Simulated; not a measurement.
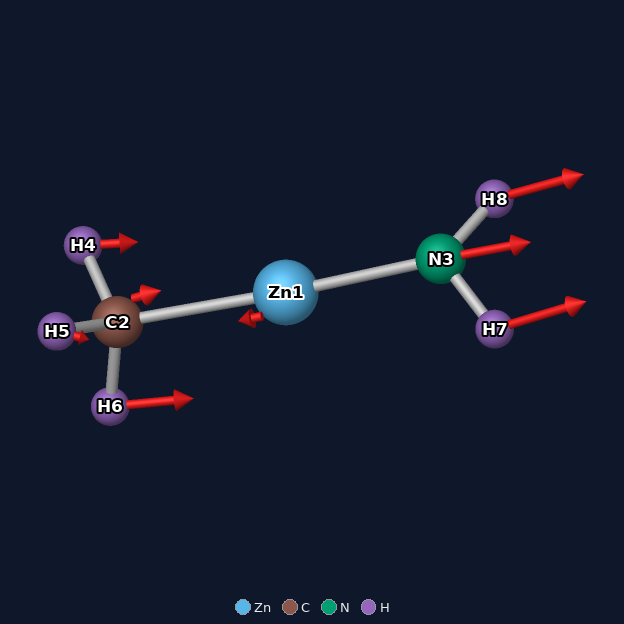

The arrows show one normal mode. Harmonic vibrations computed with RKS PBE0-D4/def2-TZVP at a stationary point of the same level.

What kind of motion is it?

Mostly Zn–N stretching.

Estimate its harmonic wavenumber.

684 cm⁻¹; it is mode 7 of 18 counted from the lowest.

Timing: the PBE0-D4/def2-TZVP vibrational analysis behind this (8 atoms in its input) needed 35 s on 8 threads of Arm Neoverse V1. The host was shared, and the program was a development build.
